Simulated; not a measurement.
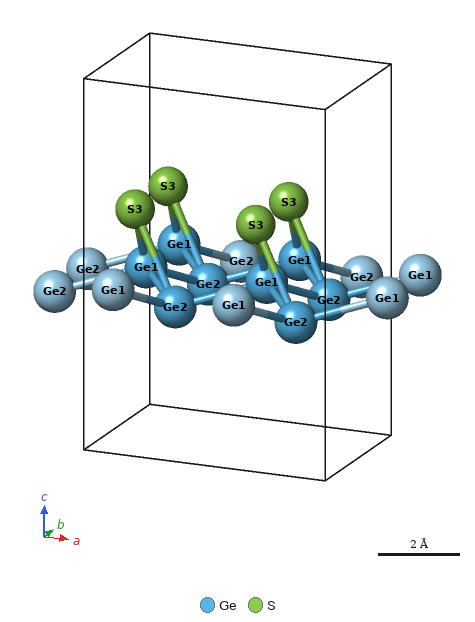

The input geometry (ball-and-stick view of the 2 × 2 repeat of the cell, with the vacuum cut short, seen slightly off an axis; neighbours outside the cell are drawn fainter; atoms are numbered from 1 in the order of the input). An atom can appear more than once, as a periodic image.

**Ge2S: geometry relaxation (part 1 of 2)**

System: Ge2S (slab, 3 atoms in the cell).
Method: DFT PBE+D3(BJ), scalar-relativistic, plane waves, PAW, PAW set soft_1, spin-polarised.

The input holds or restrains some coordinates. Forces given for the steps count only the free coordinates. Figures and captions count atoms from 1; the log counts them from 0 in places.

### The program's output
```
Engine: dft, x86_64-unknown-linux-gnu
Pseudopotentials: kind: paw
Pseudopotential: Ge, paw, valence charge 14, recommended cutoff 420 eV (normal), [file]
Pseudopotential: S, paw, valence charge 6, recommended cutoff 420 eV (normal), [file]
Functional definition: PBE
  parameter kappa = 0.804
  parameter beta = 0.06672455060314922
  exchange = pbe_x(kappa = kappa, mu = beta*pi^2/3)
  correlation = pbe_c(beta = beta)
Crystal: 3 atoms, lattice volume = 226.807 Å³
Basis set: ecut = 420 eV, 4447 PW (Γ), exchange–correlation on 54×54×240 points (8 copies of the dense FFT grid, shifted against one another)
Bands: 22, of which v1, the nominal top of the filled ones, is band 17 counted from 1 (16 counted from 0)
Symmetry: 1 space group operations
k-points: 41 of 81 (time reversal used)
Non-local potential: Ge, projectors of the file, l = 0: 2, l = 1: 2, l = 2: 3, l = 3: 1
Non-local potential: S, projectors of the file, l = 0: 2, l = 1: 2, l = 2: 1
PAW form: soft (Blöchl's): semilocal exchange-correlation on the pseudo side does not see the compensation charge
PAW one-centre angular grid: Ge, 590 points (default); XC on 64 Gauss nodes
PAW one-centre angular grid: S, 110 points (default); XC on 64 Gauss nodes
Initial density: superposition of atomic densities (neutral atoms: chi_scale 0, normalization atom)
Starting moments: Σ|m| = 2 μB on 1 of 3 sites
Initial wavefunctions: pseudopotential atomic-orbital guess
Functional: x = pbe(κ = 0.804, μ = 0.2195149727645171), c = pbe(β = 0.06672455060314922)
SCF iter   1: F=—  HF=-9491.244564 eV  |F-HF|=—  |Δ(HF+E_count)|=         —  Δρ=2.37e-2 (↑1.49e-2 ↓2.37e-2)  dr2=2.06e0  dr2_m=5.88e-1  M=0.001 μB ∫|m|=0.522 μB  β_m=0.30  ethr=3.10e-3  p=0.000 e·Å  D=6.16e-7 V/Å  ΔV_dip=-0.00 eV  dr2_dipole=3.39e-1  V_vac-E_F(+/−)=5.88/5.88 eV  ⟨swp⟩=8.4  Hψ=10408  notcnv=0
efield: sawtooth ramp at fractional position 0.7991 (placed from the atoms, in the widest stretch of the axis that holds none; the zero of the levels goes with the place), width 0.0400; the density the first Hamiltonian is built on has a dipole p = 0.000 e·Å; the dipole correction subtracts the counter field D = 6.16e-7 V/Å, which shifts the + side's vacuum level by -0.00 eV against the − side's; the planar-averaged density in the ramp window peaks in size at 9.3e-7 e/Å³
preconditioner: auto → Resta (q_TF=auto, 1.989 Å⁻¹)  ε∞=1.9  [insulator: Δε(μ)=0.324 eV  Ē_g=9.729 eV  σ=0.100 eV  W_gap=0.98  n_scr=40 (ndim 8)  ℏωp=9.2 eV  f_vac=0.633  D(μ)=0.02/eV (n_scr^D=0)  ε∞_Penn≈1.9  vacuum switching on, ρ_ref=6.9e-3 e/Å³]
spin=Collinear: Resta preconditioning applied to the charge; magnetization (m = ρ↑ − ρ↓) channel mixes plain (no charge-response kernel on spin).
SCF iter   2: F=—  HF=-9491.335688 eV  |F-HF|=—  |Δ(HF+E_count)|=   9.11e-2  Δρ=1.46e-2 (↑1.46e-2 ↓1.32e-2)  dr2=8.15e-1  dr2_m=2.97e-1  M=0.008 μB ∫|m|=0.492 μB  β_m=0.30  ethr=3.10e-3  p=-0.154 e·Å  D=-1.23e-1 V/Å  ΔV_dip=1.99 eV  dr2_dipole=1.08e-1  V_vac-E_F(+/−)=6.44/4.45 eV  ⟨swp⟩=3.1  Hψ=3148  notcnv=0  defer=77  κ⁻¹=1.0e0(r=1)
SCF iter   3: F=—  HF=-9491.417492 eV  |F-HF|=—  |Δ(HF+E_count)|=   8.18e-2  Δρ=1.15e-2 (↑9.47e-3 ↓1.15e-2)  dr2=2.57e-1  dr2_m=1.72e-1  M=0.000 μB ∫|m|=0.366 μB  β_m=0.30  ethr=2.40e-3  p=-0.096 e·Å  D=-7.66e-2 V/Å  ΔV_dip=1.24 eV  dr2_dipole=7.46e-3  V_vac-E_F(+/−)=5.91/4.67 eV  ⟨swp⟩=2.6  Hψ=2226  notcnv=0  defer=77  κ⁻¹=1.6e-2(r=2)
SCF iter   4: F=—  HF=-9491.474048 eV  |F-HF|=—  |Δ(HF+E_count)|=   5.66e-2  Δρ=7.41e-3 (↑7.41e-3 ↓6.41e-3)  dr2=2.94e-2  dr2_m=9.41e-2  M=0.000 μB ∫|m|=0.300 μB  β_m=0.30  ethr=7.57e-4  p=-0.130 e·Å  D=-1.04e-1 V/Å  ΔV_dip=1.68 eV  dr2_dipole=1.04e-3  V_vac-E_F(+/−)=5.52/3.85 eV  ⟨swp⟩=3.3  Hψ=3287  notcnv=0  defer=77  κ⁻¹=3.8e-4(r=3)
SCF iter   5: F=—  HF=-9491.524589 eV  |F-HF|=—  |Δ(HF+E_count)|=   5.05e-2  Δρ=5.66e-3 (↑4.64e-3 ↓5.66e-3)  dr2=2.72e-2  dr2_m=5.40e-2  M=0.000 μB ∫|m|=0.233 μB  β_m=0.30  ethr=8.65e-5  p=-0.121 e·Å  D=-9.67e-2 V/Å  ΔV_dip=1.56 eV  dr2_dipole=6.98e-3  V_vac-E_F(+/−)=5.54/3.98 eV  ⟨swp⟩=2.1  Hψ=2765  notcnv=0  defer=76  κ⁻¹=1.4e-4(r=4)
SCF iter   6: F=—  HF=-9491.549654 eV  |F-HF|=—  |Δ(HF+E_count)|=   2.51e-2  Δρ=3.92e-3 (↑3.92e-3 ↓3.76e-3)  dr2=5.01e-4  dr2_m=3.06e-2  M=0.000 μB ∫|m|=0.190 μB  β_m=0.30  ethr=7.99e-5  p=-0.139 e·Å  D=-1.11e-1 V/Å  ΔV_dip=1.79 eV  dr2_dipole=3.15e-5  V_vac-E_F(+/−)=5.56/3.77 eV  ⟨swp⟩=1.8  Hψ=2016  notcnv=0  defer=76  κ⁻¹=4.5e-5(r=5)
SCF iter   7: F=—  HF=-9491.565740 eV  |F-HF|=—  |Δ(HF+E_count)|=   1.61e-2  Δρ=2.98e-3 (↑2.86e-3 ↓2.98e-3)  dr2=3.90e-4  dr2_m=1.77e-2  M=0.000 μB ∫|m|=0.153 μB  β_m=0.30  ethr=1.47e-6  p=-0.137 e·Å  D=-1.10e-1 V/Å  ΔV_dip=1.77 eV  dr2_dipole=8.78e-5  V_vac-E_F(+/−)=5.56/3.78 eV  ⟨swp⟩=2.1  Hψ=2448  notcnv=0  defer=76  κ⁻¹=5.6e-6(r=6)
SCF iter   8: F=—  HF=-9491.575045 eV  |F-HF|=—  |Δ(HF+E_count)|=   9.31e-3  Δρ=2.24e-3 (↑2.22e-3 ↓2.24e-3)  dr2=1.82e-5  dr2_m=1.04e-2  M=0.000 μB ∫|m|=0.124 μB  β_m=0.30  ethr=1.15e-6  p=-0.139 e·Å  D=-1.11e-1 V/Å  ΔV_dip=1.80 eV  dr2_dipole=1.37e-6  V_vac-E_F(+/−)=5.57/3.77 eV  ⟨swp⟩=2.0  Hψ=2313  notcnv=0  defer=76
Mixer restart at iter 8: flushing history
spin-set hold released at iteration 8 (site moments contracting): the magnetisation degrees of freedom join the quasi-Newton model from the next iteration; the mixer history was flushed
SCF iter   9: F=—  HF=-9491.580516 eV  |F-HF|=—  |Δ(HF+E_count)|=   5.47e-3  Δρ=1.74e-3 (↑1.70e-3 ↓1.74e-3)  dr2=1.29e-5  dr2_m=6.15e-3  M=0.000 μB ∫|m|=0.101 μB  β_m=0.30  ethr=4.60e-8  p=-0.139 e·Å  D=-1.11e-1 V/Å  ΔV_dip=1.80 eV  dr2_dipole=1.30e-6  V_vac-E_F(+/−)=5.57/3.77 eV  ⟨swp⟩=15.3  Hψ=10558  notcnv=0  κ⁻¹=1.0e0(r=1)
density mixer auto → broyden: gapped, with many states about μ (density of states about μ 0.35 of a free-electron gas's, 40 screened modes)
SCF iter  10: F=—  HF=-9491.588822 eV  |F-HF|=—  |Δ(HF+E_count)|=   8.31e-3  Δρ=2.93e-4 (↑2.93e-4 ↓2.15e-4)  dr2=1.60e-4  dr2_m=1.31e-4  M=-0.000 μB ∫|m|=0.026 μB  β_m=0.30  ethr=3.80e-8  p=-0.140 e·Å  D=-1.12e-1 V/Å  ΔV_dip=1.81 eV  dr2_dipole=4.16e-5  V_vac-E_F(+/−)=5.58/3.77 eV  ⟨swp⟩=12.9  Hψ=11256  notcnv=0  κ⁻¹=1.4e-2(r=2)
SCF iter  11: F=—  HF=-9491.588935 eV  |F-HF|=—  |Δ(HF+E_count)|=   1.13e-4  Δρ=2.11e-4 (↑2.11e-4 ↓2.07e-4)  dr2=1.91e-6  dr2_m=9.06e-5  M=-0.000 μB ∫|m|=0.021 μB  β_m=0.30  ethr=3.80e-8  p=-0.139 e·Å  D=-1.11e-1 V/Å  ΔV_dip=1.80 eV  dr2_dipole=1.18e-8  V_vac-E_F(+/−)=5.57/3.77 eV  ⟨swp⟩=2.7  Hψ=3010  notcnv=0  κ⁻¹=4.5e-4(r=3)
SCF iter  12: F=—  HF=-9491.589241 eV  |F-HF|=—  |Δ(HF+E_count)|=   3.06e-4  Δρ=5.90e-5 (↑4.98e-5 ↓5.90e-5)  dr2=1.16e-5  dr2_m=5.53e-6  M=0.000 μB ∫|m|=0.005 μB  β_m=0.30  ethr=5.63e-9  p=-0.139 e·Å  D=-1.11e-1 V/Å  ΔV_dip=1.80 eV  dr2_dipole=2.28e-6  V_vac-E_F(+/−)=5.57/3.77 eV  ⟨swp⟩=10.3  Hψ=8786  notcnv=0  κ⁻¹=2.3e-5(r=4)
SCF iter  13: F=—  HF=-9491.589252 eV  |F-HF|=—  |Δ(HF+E_count)|=   1.12e-5  Δρ=3.34e-5 (↑3.34e-5 ↓3.01e-5)  dr2=2.88e-6  dr2_m=2.02e-6  M=0.000 μB ∫|m|=0.003 μB  β_m=0.30  ethr=5.63e-9  p=-0.140 e·Å  D=-1.11e-1 V/Å  ΔV_dip=1.80 eV  dr2_dipole=9.42e-7  V_vac-E_F(+/−)=5.58/3.77 eV  ⟨swp⟩=7.1  Hψ=7507  notcnv=0  κ⁻¹=1.6e-5(r=5)
SCF iter  14: F=—  HF=-9491.589257 eV  |F-HF|=—  |Δ(HF+E_count)|=   4.38e-6  Δρ=1.45e-5 (↑1.45e-5 ↓1.44e-5)  dr2=6.27e-8  dr2_m=4.25e-7  M=0.000 μB ∫|m|=0.001 μB  β_m=0.30  ethr=5.63e-9  p=-0.140 e·Å  D=-1.11e-1 V/Å  ΔV_dip=1.80 eV  dr2_dipole=8.22e-9  V_vac-E_F(+/−)=5.57/3.77 eV  ⟨swp⟩=6.1  Hψ=6577  notcnv=0  κ⁻¹=5.2e-6(r=6)
SCF iter  15: F=—  HF=-9491.589258 eV  |F-HF|=—  |Δ(HF+E_count)|=   1.12e-6  Δρ=2.84e-6 (↑2.62e-6 ↓2.84e-6)  dr2=2.00e-8  dr2_m=1.45e-8  M=-0.000 μB ∫|m|=0.000 μB  β_m=0.30  ethr=1.84e-10  p=-0.140 e·Å  D=-1.11e-1 V/Å  ΔV_dip=1.80 eV  dr2_dipole=5.12e-9  V_vac-E_F(+/−)=5.57/3.77 eV  ⟨swp⟩=5.5  Hψ=5883  notcnv=0  κ⁻¹=5.1e-8(r=7)
SCF iter  16: F=-9491.589258 eV  HF=-9491.589258 eV  |F-HF|=3.16e-9  |Δ(HF+E_count)|=   2.31e-8  Δρ=1.22e-6 (↑1.21e-6 ↓1.22e-6)  dr2=6.60e-9  dr2_m=2.86e-9  M=-0.000 μB ∫|m|=0.000 μB  ethr=5.87e-11  p=-0.140 e·Å  D=-1.11e-1 V/Å  ΔV_dip=1.80 eV  dr2_dipole=2.05e-9  V_vac-E_F(+/−)=5.57/3.77 eV  ⟨swp⟩=2.8  Hψ=4098  notcnv=0
WARN: the starting moments were not kept: the SCF closed with an absolute magnetisation of 8.3e-5 μB, where they sum to 2 μB in size (1 site). That is at most 0.1 of that sum. Measured as dr2_m measures the in/out step, that magnetisation stands 6.4e-10 eV from none, at or under the dr2_threshold of 1.6e-5 eV: it is no larger than a step whose dr2_m would equal this threshold. The system may hold no moment; this SCF shows only that its start led to no more than that. To try another start: raise the starting moments (crystal.atoms[].spin, magnetization.per_species, magnetization.initial_magnetization, or on a non-collinear deck that types none of these the spinor_matrix: blocks that start its atoms; where the total moment is fixed, keep their sum and leave initial_magnetization as it is; typed ones take the place of any that the run laid by itself, positive ones on a crystal's lanthanoids without a Hubbard term where scf.initial_density.shell_occupations: [] is typed) or, if the notice of its spin-set hold's release reads "site moments contracting" or "site moments show no strong build", lengthen the hold (scf.mixing.spin_hold: { on: { confirm: 4 } }). Each may lead to a state that holds a moment. A second SCF, from the converged charge density, with the starting moments and any scf.initial_density.shell_occupations laid on it anew, would have followed, and was not run: the deck does not ask for one (magnetization.retry_lost_moments is false, the default). To let it run, set magnetization.retry_lost_moments: true and run the deck again, where that key's refused combinations let it; where memory then withholds it, that run's warning says so.
SCF 1 converged in 16 iterations: F = -9491.589258 eV  dr2 = 6.60e-9
  greatest PAW one-centre occupation: 0.998 electrons in one spin orbital (limit 2), on the Ge atom at site 0 (counted from 0), in its partial waves of l = 2
relax step   1: F+E_penalty+E_count = -9491.58925774 eV  Δ(F+E_penalty+E_count) = +0.000e0 eV  max|allowed force component| = 2.521e-1 eV/Å  Δτ_max = 0.0000 Å  (16 SCF iters, dr2 threshold 1.56e-5 eV, accepted)
Initial density: handed on by an earlier stage of this run
Starting moments: Σ|m| = 2 μB on 1 of 3 sites; this step starts from the density that it was given
Initial wavefunctions: those handed on with the density
iter 1 solved again at ethr=4.60e-6 eV; its pass at ethr=3.10e-3 eV (dr2=1.57e-3 eV) is discarded
```

Timing: the PBE+D3(BJ) relaxation behind this (3 atoms in its input) took 1.9 min on one thread of Intel Xeon 6975P-C (Granite Rapids), with a peak memory of 0.67 GiB. Command: `dft run input.yaml --threads 1 --pin off --max-ram 3072MiB --backend cpu --events-out ev --progress --plain --runs-dir out`. The host was shared with other jobs. The program was a development build.
